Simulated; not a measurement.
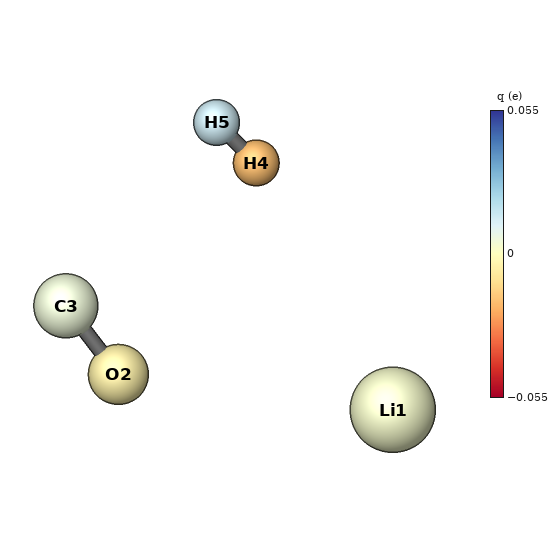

Atoms are coloured by their Mulliken charges. State: neutral, doublet. Computed geometry: PBE0-D4/def2-TZVP optimisation. No frequency run is at hand to confirm it as a minimum. Level of theory: UKS PBE0-D4/def2-TZVP.

List the Mulliken charges.

```
atom  value (e)
 Li1       0.00
  O2       0.00
  C3       0.01
  H4      −0.02
  H5       0.01
```

Mulliken values depend strongly on the basis set and can even reverse the polarity of a bond.

Timing: the PBE0-D4/def2-TZVP run behind this (5 atoms in its input) took 98 s of wall time on 2 threads of Arm Neoverse V2. The host was shared, and the program was a development build.
